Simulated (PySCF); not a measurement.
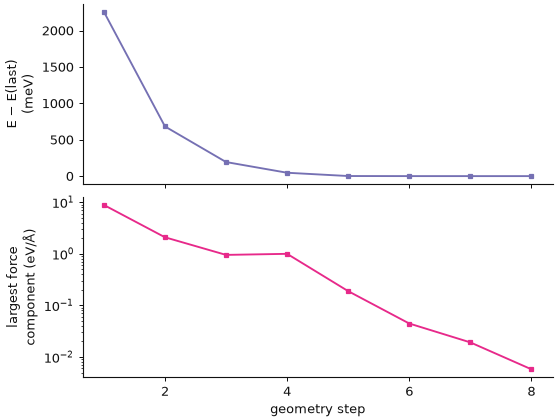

History of a geometry optimisation. The start has point group C4v, which is kept. A held symmetry can leave a saddle point.

The run: ReH5 molecule, by PySCF, RKS-based PBE0, Re def2-TZVP with ECP60, H def2-TZVP; non-relativistic Hamiltonian with scalar-relativistic core potentials; density fitting.

Q: How did it end, and what did it gain?

A: The optimisation met its thresholds at geometry 8, counting the start as the first. The energy fell by about 2300 meV from the first step to the last. The largest force component goes from about 8.8 eV/Å at the start to 6 × 10⁻³ eV/Å at the end.

Run time: the PySCF run behind this (6 atoms in its input) took 6.6 s of wall time on 4 threads (processor not recorded).
